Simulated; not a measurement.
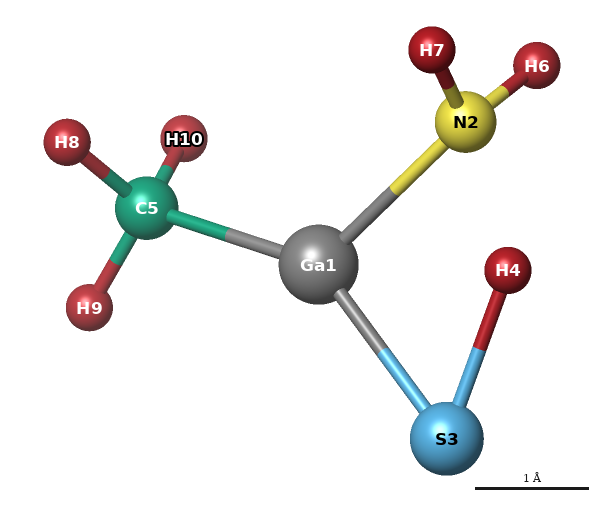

Orthographic view with a scale bar. Computed geometry: PBE0-D4/def2-TZVP saddle-point search.

Write Cartesian coordinates in Å in the frame of the picture: x to the right, y up, z towards the viewer, origin at the mean of the atomic positions.

```xyz
10
CH6GaNS
Ga  -0.01  -0.57   0.05
N    1.30   0.70   0.83
S    1.13  -2.11   0.98
H    1.67  -0.62   1.22
C   -1.53  -0.07  -1.05
H    1.93   1.20   0.21
H    1.00   1.34   1.55
H   -2.24   0.52  -0.46
H   -2.04  -0.95  -1.44
H   -1.20   0.55  -1.89
```

Run time: the calculation behind this (10 atoms in its input) needed 18 s of wall time on 4 threads of Intel Xeon at 2.5 GHz. The host was shared, and the program was a development build.
